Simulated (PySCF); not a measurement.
## Ga³⁺: atomic calculation

System: Ga³⁺, configuration 1s2 2s2 2p6 3s2 3p6 3d10, multiplicity 1.
Method: unrestricted PBE, x2c-QZVPPall plus 1 even-tempered diffuse shell per l, spin-free X2C-1e, Gaussian nucleus (PySCF).

Output (extracts):
```
damping factor = 0
level_shift factor = 0
DIIS = <class 'pyscf.scf.diis.CDIIS'>
diis_start_cycle = 1
diis_space = 10
diis_damp = 0
SCF conv_tol = 1e-09
SCF conv_tol_grad = None
number electrons alpha = 14  beta = 14
XC functionals = PBE
    J. P. Perdew, K. Burke, and M. Ernzerhof.,  Phys. Rev. Lett. 77, 3865 (1996)
    J. P. Perdew, K. Burke, and M. Ernzerhof.,  Phys. Rev. Lett. 78, 1396 (1997)
    J. P. Perdew, K. Burke, and M. Ernzerhof.,  Phys. Rev. Lett. 77, 3865 (1996)
    J. P. Perdew, K. Burke, and M. Ernzerhof.,  Phys. Rev. Lett. 78, 1396 (1997)
cycle= 1 E= -1941.47459059286  delta_E= -0.017  |g|= 0.19  |ddm|= 0.127
cycle= 2 E= -1941.46834033965  delta_E= 0.00625  |g|= 0.334  |ddm|= 0.0817
cycle= 3 E= -1941.47886848502  delta_E= -0.0105  |g|= 0.02  |ddm|= 0.0467
cycle= 4 E= -1941.4789151788  delta_E= -4.67e-05  |g|= 0.000516  |ddm|= 0.00332
cycle= 5 E= -1941.47891521112  delta_E= -3.23e-08  |g|= 5.37e-06  |ddm|= 9.73e-05
cycle= 6 E= -1941.47891521112  delta_E= -2.05e-12  |g|= 2.08e-07  |ddm|= 7.75e-07
converged SCF energy = -1941.47891521112  <S^2> = -1.0658141e-14  2S+1 = 1
```

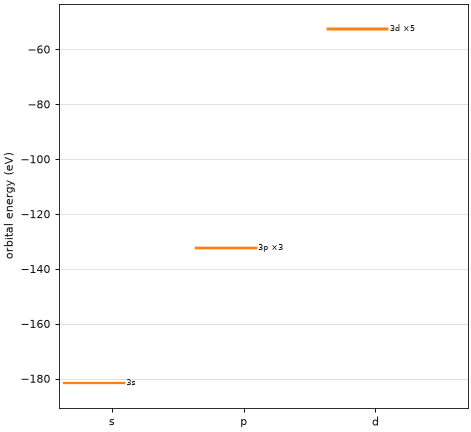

Fig. 1: Orbital energies of the mean field, from the top down to −181.6 eV, by angular momentum; ×n counts the orbitals under one label. The highest filled orbital is 3d at −52.5 eV, the lowest empty one s at −36.6 eV.

Input file:
```python
from pyscf import gto, scf, dft, mp, cc
import basis_set_exchange as bse
mol = gto.M(atom="Ga 0 0 0", charge=3, spin=0, symmetry="D2h",
            basis=gto.basis.parse(bse.get_basis("x2c-QZVPPall", elements=["Ga"], fmt="nwchem", augment_diffuse=1)),
            nucmod="G")
mf = dft.UKS(mol, xc="PBE").sfx2c1e()
mf.irrep_nelec = {'Ag': (5, 5), 'B1g': (1, 1), 'B2g': (1, 1), 'B3g': (1, 1), 'B1u': (2, 2), 'B2u': (2, 2), 'B3u': (2, 2)}
mf.kernel()
```

The script is an equivalent of what the driver set up; the driver started from orbitals of its own, so the log can be shorter than this script's would be, and it computed the properties (radii, ⟨L²⟩, response) afterwards. It held the occupations shell by shell, which the script's counts by irreducible representation don't always enforce.

Key numbers:

```tsv
quantity	value
outcome	converged
total energy	−1941.4789 hartree
SCF iterations	6
hardware	1 CPU thread, shared host
CPU time	1.4 s (integrals apart)
```
